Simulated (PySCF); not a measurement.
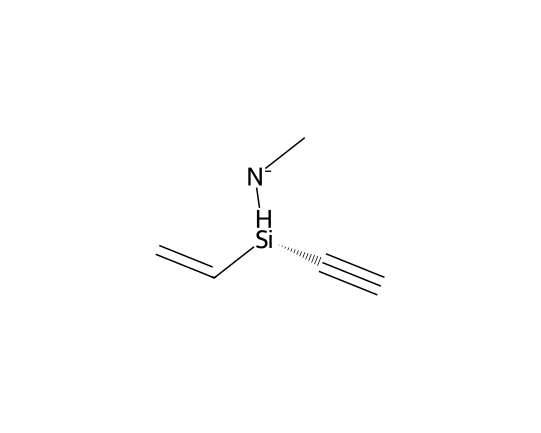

The species has charge −1 and is a spin singlet. The computed structure is the end point of a GFN2-xTB optimisation. No frequency run is at hand to confirm it as a minimum. Method: PBE0/def2-SVPD, gas phase (PySCF 2.14.0).

### Estimate the mean static polarisability.

110.5 bohr³.

### Estimate the HOMO energy (Kohn–Sham orbital).

−0.54 eV.

The geometry is semi-empirical. Around Si such bond lengths and angles can be off by a tenth of an ångström or more and by several degrees, and values that hang on the shape move with them.

Timing: the TDDFT PBE0/def2-SVPD run behind this (15 atoms in its input) needed 38 s (wall time) on one thread of Intel Xeon, with a peak memory of 0.85 GiB. The host was shared, so the time is rough.
